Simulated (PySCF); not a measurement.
# Single-point calculation, with input and output: CH₄FSi

The run: single-point calculation of CH₄FSi, multiplicity 4. Method and program: SCS-MP2/aug-cc-pVDZ, UHF (PySCF 2.14.0).

The geometry is that of the parent species in another charge or spin state. The geometry comes from this level: PBE0-D4/def2-TZVP.

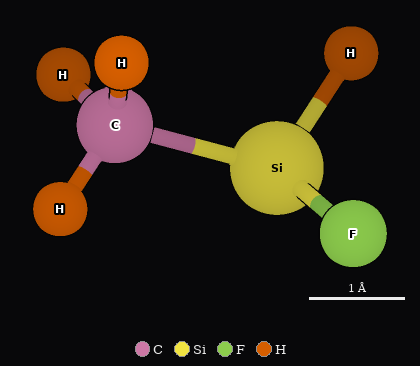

Fig. 1: The input geometry (ball-and-stick view, seen at a tilt).

Input (run.py):
```python
from pyscf import gto, scf, mp

system = gto.M(
    atom='''
C   -0.653500   0.389500  -0.298000
Si   0.917400  -0.594100  -0.104100
F    0.640700  -1.812800   0.909600
H   -1.444900  -0.207800  -0.754100
H   -0.470200   1.260900  -0.931700
H   -1.000700   0.738300   0.679600
H    2.011300   0.226000   0.498700
''',
    max_memory=1860,
    spin=3,
    verbose=3,
    basis='aug-cc-pvdz',
)

calc0 = scf.UHF(system)
calc0.conv_tol = 1e-10
calc0.kernel()
if not calc0.converged:
    calc0 = calc0.newton().run(calc0.mo_coeff, calc0.mo_occ)

pt = mp.MP2(calc0, frozen=7).run()
etot = calc0.e_tot + 1.2 * pt.e_corr_os + pt.e_corr_ss / 3
print('Final energy', etot)
```

Machine: 1 thread of Arm Neoverse V2, 24 GiB of memory available, shared host.

Run as:
```bash
OMP_NUM_THREADS=1 python run.py
```

What the program printed:
```
[file] SyntaxWarning: invalid escape sequence '\W'
  S = {(paw_set(r)[0], bool(re.search(r"spin_orbit\W+true|paw_fr", str((r.get("files") or {}).get("input") or "")) or re.search("(?i)spin.orbit\W+(value\W+)?(true|yes)|value\W+spin-orbit", json.dumps(r.get("inputs"), default=str)))) for r in records}

WARN: HOMO 0.0310196490959802 >= LUMO -0.350029072533359

WARN: HOMO -0.117505621262038 >= LUMO -0.331662534405162

WARN: HOMO -0.111365111185674 >= LUMO -0.241701851300991

WARN: HOMO -0.111975742609314 >= LUMO -0.198741135209396

WARN: HOMO -0.113149188573558 >= LUMO -0.195222441756445

WARN: HOMO -0.113195550341556 >= LUMO -0.190542384315624

WARN: HOMO -0.11382637117486 >= LUMO -0.188718092324136

WARN: HOMO -0.114540764309464 >= LUMO -0.186903590275143

WARN: HOMO -0.115014270592527 >= LUMO -0.186828537246842

WARN: HOMO -0.115564788569454 >= LUMO -0.186826184390447

WARN: HOMO -0.115476189281509 >= LUMO -0.186932350110679

WARN: HOMO -0.116254429355847 >= LUMO -0.18702708628917

WARN: HOMO -0.116094268820498 >= LUMO -0.186785773784355

WARN: HOMO -0.116359491408024 >= LUMO -0.18647707224602

WARN: HOMO -0.11738872420672 >= LUMO -0.185887423241128

WARN: HOMO -0.117023999428199 >= LUMO -0.185352267303735

WARN: HOMO -0.117624009011943 >= LUMO -0.184213622058325

WARN: HOMO -0.11757919317319 >= LUMO -0.183284165886815

WARN: HOMO -0.118858602829608 >= LUMO -0.181531208919097

WARN: HOMO -0.119921915919917 >= LUMO -0.182161384778881

WARN: HOMO -0.120976933154159 >= LUMO -0.180772905115436

WARN: HOMO -0.119545547172606 >= LUMO -0.180854102604382

WARN: HOMO -0.118419223441672 >= LUMO -0.181040178939727

WARN: HOMO -0.118384444036693 >= LUMO -0.180524177583255

WARN: HOMO -0.117496689629188 >= LUMO -0.181211222910596

WARN: HOMO -0.117645574620698 >= LUMO -0.182657508269667

WARN: HOMO -0.117566423565235 >= LUMO -0.183495562812873

WARN: HOMO -0.116981808734073 >= LUMO -0.182439684535616

WARN: HOMO -0.117576186391488 >= LUMO -0.181911564783824

WARN: HOMO -0.117666212777205 >= LUMO -0.18203830995609

WARN: HOMO -0.117380664445326 >= LUMO -0.182970846600034

WARN: HOMO -0.117325270903572 >= LUMO -0.182163896336317

WARN: HOMO -0.118011624921642 >= LUMO -0.181383936202463

WARN: HOMO -0.118103441495662 >= LUMO -0.180546341782564

WARN: HOMO -0.11854024309361 >= LUMO -0.181791795466093

WARN: HOMO -0.118556910613429 >= LUMO -0.18185875310453

WARN: HOMO -0.118508551504103 >= LUMO -0.181812030644795

WARN: HOMO -0.118692415343975 >= LUMO -0.181333986621187

WARN: HOMO -0.118908637414625 >= LUMO -0.182227724559387

WARN: HOMO -0.118631952269904 >= LUMO -0.183836639885593

WARN: HOMO -0.119063362389747 >= LUMO -0.182166509524014

WARN: HOMO -0.119084375027304 >= LUMO -0.180321317306014

WARN: HOMO -0.119235883611365 >= LUMO -0.180641405209427

WARN: HOMO -0.118760911922684 >= LUMO -0.181603099870081

WARN: HOMO -0.119471805721093 >= LUMO -0.180889234164933

WARN: HOMO -0.121328771988746 >= LUMO -0.179017677215063

WARN: HOMO -0.120921267254501 >= LUMO -0.179495066582655

WARN: HOMO -0.11983265457792 >= LUMO -0.179190001573404

WARN: HOMO -0.117396058088239 >= LUMO -0.180486000150657

WARN: HOMO -0.119419960016318 >= LUMO -0.179328531375158

SCF not converged.
SCF energy = -428.314334883878 after 50 cycles  <S^2> = 3.7750393  2S+1 = 4.0125001

WARN: HOMO -0.117706194835908 >= LUMO -0.178653196074652

WARN: HOMO -0.13520500555529072 > LUMO -0.14617240546111251 was found in the canonicalized orbitals.

converged SCF energy = -428.317088842049  <S^2> = 3.7788487  2S+1 = 4.0143984
E(UMP2) = -428.759456658845  E_corr = -0.442367816795995
E(SCS-UMP2) = -428.749363500834  E_corr = -0.432274658784678
Final energy -428.74936350083345
```

Results in brief:

| quantity | value |
| --- | --- |
| outcome | converged |
| total energy | −428.749364 hartree |
| SCF energy | −428.317089 hartree |
| correlation energy | −0.432275 hartree |
| basis functions | 109 |
| ⟨S²⟩ | 3.779 |
| wall time | 21 s |
| peak memory | 0.31 GiB |

Remarks:

Further notes kept with the run: occupied level above an empty one.
